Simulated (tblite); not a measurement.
# Run report: C5H15ClSi3, geometry relaxation (part 1 of 2)

The run: geometry relaxation of C5H15ClSi3, SMILES C[Si@@H]1C[Si@H](C)C[Si@@H](Cl)C1. Method and program: GFN2-xTB geometry optimisation, gas phase (tblite 0.8.0).

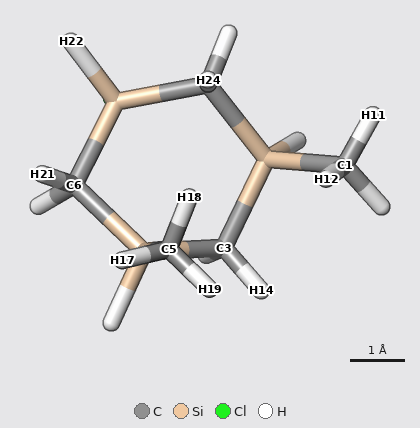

Fig. 1: The structure as given in the input (stick view, seen at a tilt; atoms are numbered from 1 in the order of the input). Bond lengths as drawn: Cl–Si 2.05 Å, C–H 1.08 to 1.10 Å, C–Si 1.85 to 1.88 Å and H–Si 1.47 to 1.49 Å.

**Summary**

```json
{"quantity": "outcome", "value": "converged"}
{"quantity": "total energy", "value": "−764.9262 eV"}
{"quantity": "hardware", "value": "1 CPU thread, shared host"}
{"quantity": "wall time", "value": "1.3 s"}
{"quantity": "peak memory", "value": "0.2 GiB"}
```

**Input file**
```
{"job": {"xc": "GFN2-xTB", "basis": "xTB", "kind": "relax"}, "charge": 0, "multiplicity": 1}
C      2.398300    -0.632600     1.326500
Si     1.563300     0.154600    -0.167900
C      0.577500    -1.122700    -1.081000
Si    -1.212500    -0.984500    -0.588800
C     -1.488000    -1.454900     1.211300
C     -1.990100     0.648400    -0.982700
Si    -0.737800     2.000900    -0.805900
Cl    -0.011500     2.521400    -2.649400
C      0.647700     1.673100     0.373800
H      2.990900    -1.491700     1.032700
H      3.042900     0.086700     1.826300
H      1.642500    -0.975900     2.054500
H      2.654100     0.579600    -1.055000
H      0.959700    -2.125300    -0.892400
H      0.657200    -0.939900    -2.160400
H     -1.951900    -2.004200    -1.360000
H     -2.555900    -1.521300     1.424800
H     -1.059500    -0.719100     1.886100
H     -1.034500    -2.420400     1.434600
H     -2.384700     0.635500    -1.991400
H     -2.837200     0.830600    -0.306200
H     -1.457200     3.213400    -0.338400
H      1.334200     2.536900     0.432200
H      0.240800     1.531200     1.384100
```

The first line tells a small driver script what to run in tblite; the rest is the geometry in Å.

Run as:
```bash
OMP_NUM_THREADS=1 python <driver script> task.json out
```

**The program's output**
```
step      E/eV     max force
  0    -764.55972    2.090
  1    -764.71540    1.007
  2    -764.77883    0.696
  3    -764.82311    0.663
  4    -764.86569    0.478
  5    -764.88849    0.349
  6    -764.89950    0.170
  7    -764.90453    0.150
  8    -764.90906    0.147
  9    -764.91354    0.151
 10    -764.91660    0.104
 11    -764.91840    0.083
 12    -764.91965    0.075
 13    -764.92054    0.082
 14    -764.92108    0.057
 15    -764.92142    0.034
 16    -764.92142    0.034
 17    -764.92156    0.030
 18    -764.92191    0.033
 19    -764.92200    0.027
 20    -764.92221    0.023
 21    -764.92232    0.022
 22    -764.92247    0.025
 23    -764.92257    0.022
 24    -764.92265    0.019
 25    -764.92273    0.020
 26    -764.92284    0.026
 27    -764.92295    0.025
 28    -764.92304    0.019
 29    -764.92312    0.023
 30    -764.92320    0.026
 31    -764.92329    0.025
 32    -764.92338    0.025
 33    -764.92346    0.019
 34    -764.92353    0.025
 35    -764.92359    0.026
 36    -764.92364    0.018
 37    -764.92368    0.024
 38    -764.92374    0.031
 39    -764.92381    0.031
 40    -764.92389    0.023
 41    -764.92394    0.014
 42    -764.92396    0.016
 43    -764.92400    0.023
 44    -764.92405    0.028
 45    -764.92413    0.024
 46    -764.92420    0.016
 47    -764.92424    0.011
 48    -764.92427    0.017
 49    -764.92432    0.019
 50    -764.92438    0.021
 51    -764.92444    0.016
 52    -764.92449    0.014
 53    -764.92455    0.023
 54    -764.92462    0.026
 55    -764.92469    0.022
 56    -764.92473    0.014
 57    -764.92477    0.013
 58    -764.92480    0.019
 59    -764.92486    0.022
 60    -764.92493    0.020
 61    -764.92499    0.014
 62    -764.92503    0.014
 63    -764.92507    0.016
 64    -764.92512    0.022
 65    -764.92518    0.022
 66    -764.92523    0.015
 67    -764.92526    0.012
 68    -764.92529    0.015
 69    -764.92532    0.013
 70    -764.92534    0.014
 71    -764.92537    0.012
 72    -764.92540    0.012
 73    -764.92543    0.013
 74    -764.92547    0.015
 75    -764.92552    0.018
 76    -764.92557    0.017
 77    -764.92561    0.012
 78    -764.92564    0.011
 79    -764.92567    0.011
 80    -764.92569    0.008
 81    -764.92571    0.010
 82    -764.92572    0.009
 83    -764.92573    0.007
 84    -764.92574    0.005
 85    -764.92575    0.005
 86    -764.92575    0.005
 87    -764.92576    0.008
 88    -764.92577    0.012
 89    -764.92578    0.011
 90    -764.92580    0.008
 91    -764.92581    0.009
 92    -764.92583    0.011
 93    -764.92584    0.013
 94    -764.92586    0.010
 95    -764.92588    0.009
 96    -764.92590    0.010
 97    -764.92592    0.013
 98    -764.92594    0.012
 99    -764.92595    0.011
100    -764.92597    0.012
101    -764.92599    0.012
102    -764.92601    0.016
103    -764.92605    0.016
104    -764.92608    0.011
105    -764.92609    0.007
106    -764.92610    0.009
107    -764.92611    0.009
108    -764.92612    0.007
109    -764.92613    0.007
110    -764.92614    0.007
111    -764.92615    0.009
112    -764.92616    0.007
113    -764.92616    0.006
114    -764.92617    0.005
115    -764.92618    0.006
116    -764.92618    0.007
117    -764.92619    0.008
118    -764.92621    0.011
119    -764.92622    0.011
120    -764.92622    0.008
121    -764.92623    0.007
122    -764.92624    0.005
123    -764.92624    0.004
124    -764.92624    0.003
```

**Trajectory as extended XYZ (Å, eV, eV/Å), 12 frames, from step=0 to step=124**
```
24
Properties=species:S:1:pos:R:3:forces:R:3 step=0 energy=-764.55972
C     2.3983   -0.6326    1.3265   -0.3830  -0.1830   0.6120
Si    1.5633    0.1546   -0.1679    1.7990  -0.2020  -0.0040
C     0.5775   -1.1227   -1.0810    0.0100  -0.3910  -0.7750
Si   -1.2125   -0.9845   -0.5888   -0.7290  -1.6940  -0.1440
C    -1.4880   -1.4549    1.2113   -0.0490  -0.0230   0.4010
C    -1.9901    0.6484   -0.9827   -0.8490   0.3010   0.0860
Si   -0.7378    2.0009   -0.8059   -0.4900   1.9460  -0.5830
Cl   -0.0115    2.5214   -2.6494   -0.0260  -0.1830   0.2550
C     0.6477    1.6731    0.3738    0.1810   0.7350   0.9570
H     2.9909   -1.4917    1.0327    0.0200   0.0550   0.0840
H     3.0429    0.0867    1.8263   -0.0230  -0.1760   0.0080
H     1.6425   -0.9759    2.0545    0.4650   0.1090  -0.2580
H     2.6541    0.5796   -1.0550    0.1420   0.1330  -0.1750
H     0.9597   -2.1253   -0.8924   -0.0530   0.1070  -0.0690
H     0.6572   -0.9399   -2.1604    0.0070  -0.1210   0.2840
H    -1.9519   -2.0042   -1.3600   -0.0890  -0.1100  -0.1270
H    -2.5559   -1.5213    1.4248    0.2140  -0.0350   0.0360
H    -1.0595   -0.7191    1.8861   -0.0320  -0.0520   0.0910
H    -1.0345   -2.4204    1.4346   -0.1160   0.1580   0.0100
H    -2.3847    0.6355   -1.9914   -0.0950   0.0190  -0.0720
H    -2.8372    0.8306   -0.3062    0.2590  -0.0460  -0.2800
H    -1.4572    3.2134   -0.3384    0.0850  -0.0480  -0.0640
H     1.3342    2.5369    0.4322   -0.3470  -0.4150  -0.0200
H     0.2408    1.5312    1.3841    0.0990   0.1140  -0.2550
24
Properties=species:S:1:pos:R:3:forces:R:3 step=11 energy=-764.91840
C     2.4228   -0.6418    1.3520    0.0280  -0.0250   0.0470
Si    1.6584    0.1609   -0.1927    0.0120  -0.0140   0.0440
C     0.5669   -1.1204   -1.0917    0.0190   0.0140   0.0090
Si   -1.2746   -1.0813   -0.6238    0.0030   0.0350   0.0470
C    -1.5022   -1.4742    1.2231   -0.0070  -0.0100   0.0520
C    -1.9927    0.6539   -0.9852   -0.0150   0.0150   0.0140
Si   -0.7921    2.1144   -0.8009    0.0380  -0.0360  -0.0260
Cl   -0.0036    2.5126   -2.6292   -0.0060   0.0320  -0.0240
C     0.6440    1.6874    0.3561    0.0030  -0.0270   0.0090
H     3.0189   -1.5081    1.0882    0.0350  -0.0160  -0.0420
H     3.0702    0.0471    1.8832    0.0290   0.0450  -0.0060
H     1.6677   -0.9785    2.0542   -0.0740   0.0010  -0.0010
H     2.7306    0.6135   -1.0962    0.0440   0.0000  -0.0100
H     0.9645   -2.1180   -0.9151    0.0010  -0.0050   0.0070
H     0.6513   -0.9527   -2.1634   -0.0190   0.0310  -0.0110
H    -2.0155   -2.0847   -1.4117   -0.0340  -0.0290  -0.0280
H    -2.5539   -1.5374    1.4825   -0.0380  -0.0190  -0.0100
H    -1.0602   -0.7208    1.8667    0.0340   0.0650  -0.0390
H    -1.0464   -2.4235    1.4827    0.0030  -0.0440  -0.0210
H    -2.3991    0.6581   -1.9953    0.0080   0.0130   0.0040
H    -2.8395    0.8233   -0.3239   -0.0430  -0.0340   0.0120
H    -1.4894    3.3248   -0.3483   -0.0110   0.0310  -0.0290
H     1.3178    2.5386    0.4411   -0.0150   0.0100  -0.0210
H     0.2440    1.5264    1.3551    0.0050  -0.0320   0.0240
24
Properties=species:S:1:pos:R:3:forces:R:3 step=22 energy=-764.92247
C     2.4285   -0.6438    1.3566    0.0080  -0.0040   0.0100
Si    1.6677    0.1597   -0.1899    0.0190  -0.0100   0.0090
C     0.5660   -1.1146   -1.0865   -0.0060   0.0040  -0.0100
Si   -1.2782   -1.0813   -0.6211   -0.0080  -0.0190   0.0000
C    -1.5040   -1.4760    1.2254   -0.0020  -0.0020   0.0060
C    -1.9986    0.6533   -0.9799   -0.0060  -0.0030  -0.0070
Si   -0.7903    2.1088   -0.8039   -0.0130   0.0180   0.0110
Cl   -0.0088    2.5229   -2.6339   -0.0020  -0.0070   0.0000
C     0.6438    1.6802    0.3566    0.0070   0.0050  -0.0040
H     3.0273   -1.5083    1.0892    0.0070   0.0040   0.0010
H     3.0734    0.0493    1.8872    0.0020   0.0010   0.0040
H     1.6642   -0.9794    2.0511   -0.0010  -0.0010  -0.0050
H     2.7478    0.6080   -1.0912   -0.0070  -0.0110   0.0180
H     0.9626   -2.1144   -0.9187    0.0010   0.0050  -0.0070
H     0.6437   -0.9370   -2.1574   -0.0040   0.0100  -0.0120
H    -2.0214   -2.0849   -1.4146    0.0100   0.0140   0.0090
H    -2.5558   -1.5403    1.4866   -0.0030  -0.0020   0.0030
H    -1.0569   -0.7136    1.8559    0.0030   0.0040  -0.0020
H    -1.0464   -2.4259    1.4824    0.0020  -0.0010   0.0010
H    -2.3994    0.6601   -1.9917   -0.0100  -0.0010  -0.0130
H    -2.8509    0.8157   -0.3229    0.0020   0.0050   0.0080
H    -1.4853    3.3290   -0.3678    0.0050  -0.0050  -0.0090
H     1.3106    2.5369    0.4387    0.0050   0.0100  -0.0020
H     0.2489    1.5154    1.3577   -0.0090  -0.0130  -0.0100
24
Properties=species:S:1:pos:R:3:forces:R:3 step=33 energy=-764.92346
C     2.4341   -0.6465    1.3633   -0.0030   0.0000   0.0030
Si    1.6727    0.1558   -0.1850    0.0030  -0.0140   0.0030
C     0.5629   -1.1055   -1.0914   -0.0020   0.0000  -0.0010
Si   -1.2809   -1.0796   -0.6196    0.0060  -0.0080   0.0070
C    -1.5039   -1.4752    1.2281    0.0020   0.0030  -0.0030
C    -2.0045    0.6544   -0.9803   -0.0050  -0.0170   0.0030
Si   -0.7923    2.1078   -0.8092    0.0020  -0.0130   0.0050
Cl   -0.0139    2.5140   -2.6411    0.0080  -0.0040  -0.0170
C     0.6429    1.6773    0.3509    0.0110  -0.0090   0.0080
H     3.0420   -1.5053    1.0973   -0.0050   0.0040  -0.0060
H     3.0725    0.0497    1.8982   -0.0080   0.0060  -0.0020
H     1.6703   -0.9895    2.0545   -0.0030  -0.0040  -0.0010
H     2.7640    0.5936   -1.0766   -0.0060   0.0050   0.0000
H     0.9607   -2.1076   -0.9408   -0.0010   0.0020  -0.0080
H     0.6346   -0.9117   -2.1604    0.0000   0.0060   0.0020
H    -2.0212   -2.0830   -1.4148    0.0040   0.0050   0.0080
H    -2.5549   -1.5417    1.4930    0.0040   0.0020  -0.0060
H    -1.0565   -0.7106    1.8559   -0.0010  -0.0030   0.0000
H    -1.0437   -2.4241    1.4857    0.0030   0.0060  -0.0050
H    -2.4109    0.6577   -1.9903    0.0040   0.0060  -0.0020
H    -2.8538    0.8182   -0.3197    0.0020   0.0060   0.0090
H    -1.4833    3.3313   -0.3797   -0.0020   0.0080   0.0050
H     1.3072    2.5352    0.4406    0.0010   0.0040  -0.0050
H     0.2443    1.5048    1.3492   -0.0130   0.0070   0.0030
24
Properties=species:S:1:pos:R:3:forces:R:3 step=45 energy=-764.92413
C     2.4304   -0.6498    1.3692    0.0000  -0.0010   0.0000
Si    1.6705    0.1510   -0.1794   -0.0100   0.0040  -0.0090
C     0.5610   -1.1000   -1.0997    0.0060   0.0050   0.0020
Si   -1.2798   -1.0802   -0.6176    0.0110   0.0190  -0.0050
C    -1.4990   -1.4726    1.2302   -0.0020  -0.0030  -0.0040
C    -2.0056    0.6532   -0.9766   -0.0020  -0.0040   0.0020
Si   -0.7882    2.1036   -0.8160    0.0070  -0.0210   0.0010
Cl   -0.0112    2.4930   -2.6527    0.0050  -0.0020  -0.0010
C     0.6417    1.6750    0.3512    0.0080  -0.0080   0.0010
H     3.0504   -1.4989    1.1015    0.0000  -0.0090  -0.0040
H     3.0579    0.0532    1.9075   -0.0020   0.0080   0.0090
H     1.6690   -1.0048    2.0564   -0.0100  -0.0050   0.0000
H     2.7639    0.5918   -1.0665    0.0050   0.0050  -0.0050
H     0.9612   -2.1041   -0.9709   -0.0010   0.0070  -0.0040
H     0.6268   -0.8837   -2.1649   -0.0030  -0.0070   0.0050
H    -2.0205   -2.0852   -1.4077   -0.0090  -0.0100  -0.0060
H    -2.5504   -1.5419    1.4916   -0.0020   0.0000   0.0090
H    -1.0549   -0.7071    1.8591    0.0010  -0.0040  -0.0050
H    -1.0371   -2.4206    1.4866    0.0050   0.0000   0.0070
H    -2.4186    0.6572   -1.9841    0.0010   0.0000   0.0080
H    -2.8487    0.8217   -0.3091    0.0020  -0.0020  -0.0010
H    -1.4735    3.3303   -0.3887   -0.0090   0.0220  -0.0030
H     1.3076    2.5319    0.4407   -0.0060  -0.0010   0.0030
H     0.2353    1.5069    1.3474    0.0040   0.0070  -0.0020
```

Hardware: one thread of Arm Neoverse V2. The machine was shared with other jobs.
